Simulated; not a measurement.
# Bond angles in amorphous ZrO₂

Amorphous ZrO₂ at 5.31 g/cm³. The cell comes from a melt at 5000 K, run with the pair potential of Pedone and co-workers (2006) and cooled to 300 K at 50 K/ps. After that cell and atoms were relaxed with PBE, which took the density from 5.04 to 5.31 g/cm³.

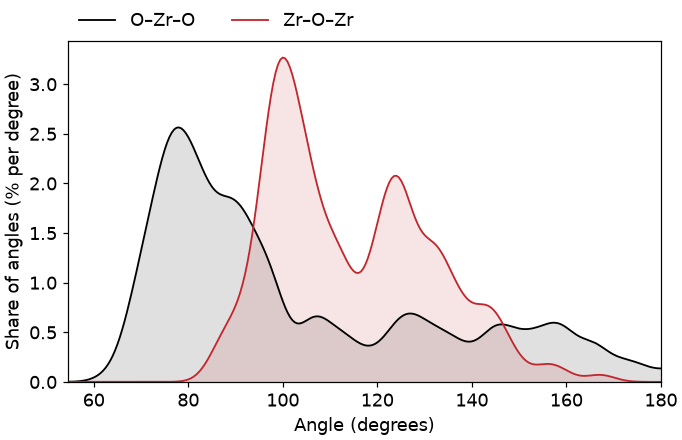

The O–Zr–O angles average 102.9° with a standard deviation of 29.9°; 17 of the 28 Zr atoms have six neighbours, 8 seven, 2 five and 1 eight, counted to 2.9 Å. The Zr–O–Zr angles average 114.6° with a standard deviation of 17.0°. The curves are smoothed by 3°.

Unless a measurement is named, the values are calculated.

The run (cell relaxation, PBE, ZrO2, 84 atoms, k-mesh 1×1×1, cutoff 420 eV) took 3.9 min on 4 threads of Arm Neoverse V1, shared host.
